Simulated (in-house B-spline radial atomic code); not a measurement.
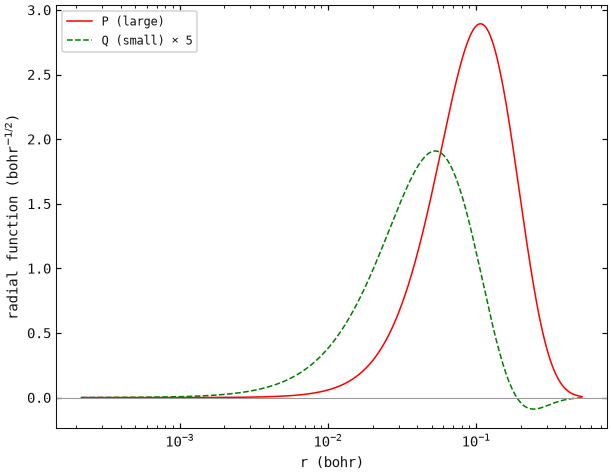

System: the uranium ion U⁶⁹⁺, configuration [Ar] 3d5 (open shells shared over both j by 2j + 1). Theory: Dirac-Hartree-Fock, average of configuration, Fermi nucleus, basis-set limit (computed with an in-house B-spline radial code).

```
Z = 92
electrons = 23.0
configuration = [Ar] 3d5
hamiltonian = dirac
method = hf
spin_polarised = False
nucleus = fermi
rms_radius = 5.8571
mass_number = 238
atomic_mass = 238.050786936
speed_of_light = 137.035999084
```

The plot shows the large and small radial components of the 3d3/2 spinor.

> Read the plot.

The spinor has κ = 2: the large component has l = 2 and 0 radial nodes, the small one has l = 1. The small component carries 0.97 % of the norm; ⟨r⟩ = 0.127 bohr and the eigenvalue is −8481 eV.

Time and hardware: a run of the calculation behind this took 0.87 s of wall time on one thread (processor not recorded).
